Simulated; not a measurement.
# GeH2Cl: single-point calculation

The run: single-point calculation of GeH2Cl, multiplicity 2. Method and program: CCSDTQ/STO-3G, UHF.

A bond length was changed on purpose from its optimised value. The run did not end well.

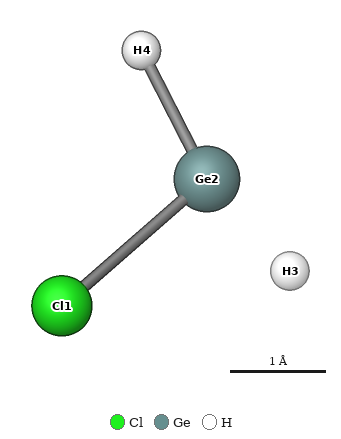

The input geometry (ball-and-stick view, seen at a tilt; atoms are numbered from 1 in the order of the input). Sticks mark near contacts. Bond lengths as drawn: Cl–Ge 2.16 Å and Ge–H 1.55 Å.

Input
```yaml
crystal:
  periodic: [false, false, false]
  atoms:
    - {symbol: Cl, position_ang: [-1.545900, -0.050159, 1.679818]}
    - {symbol: Ge, position_ang: [0.123700, -0.806459, 0.544718]}
    - {symbol: H, position_ang: [0.072700, 0.259600, -1.514200]}
    - {symbol: H, position_ang: [1.400400, -0.469059, 1.348618]}
basis:
  gaussian:
    orbitals: STO-3G
magnetization:
  spin_polarized: true
  initial_magnetization: 1
correlation:
  method: ccsdtq
  frozen_orbitals: {Cl: 5, Ge: 9, H: 0}
accuracy: high
scf:
  omitted_lower_state_checks: [cluster_reference, increment]
```

Run on 1 thread of Arm Neoverse V1, 24 GiB of memory available, shared host.

Launched with:
```bash
dft run run.yaml --threads 1 --pin off --max-ram 2610MiB --events-out events.jsonl --progress --plain --runs-dir runs
```

Output
```
Functional definition: HF
  name "HF"
  exchange = exact_x
  correlation = 0
these checks for a lower state are left out or cut short: cluster_reference, increment
422 factors; integrals over basis functions are off by at most 6.8e-9 eV
mean field evaluation 1: about -68227.3487 eV, gradient 1.0e1 eV
mean field evaluation 2: about -68227.3806 eV, gradient 9.9e0 eV
mean field evaluation 4: about -68229.2644 eV, gradient 2.5e0 eV
mean field evaluation 8: about -68229.7489 eV, gradient 1.6e-1 eV
mean field evaluation 16: about -68229.7432 eV, gradient 2.1e-8 eV
mean field -68229.74317723 eV, -2507.3968139821 hartree, gradient 2.1e-8 eV, S^2 1.061560; 1 other end points of the search recorded, 0 dependent functions left out
14 core orbitals not correlated: weight in the atoms' cores, before any rotation towards them, 1.000 or more for the frozen orbitals, at most 0.000 for the correlated occupied ones
reference -68229.74317723 eV, -2507.3968139821 hartree; 12, 11 occupied and 3, 4 virtual orbitals, 422 factors
second order -0.77245818 eV of doubles, -0.00000000 eV of singles
```

What the run reported

- outcome: stopped at the time limit
- wall time: 2.2 min
- peak memory: 0.82 GiB

Diagnosis

The run was cut off by its time limit, so the output is incomplete.
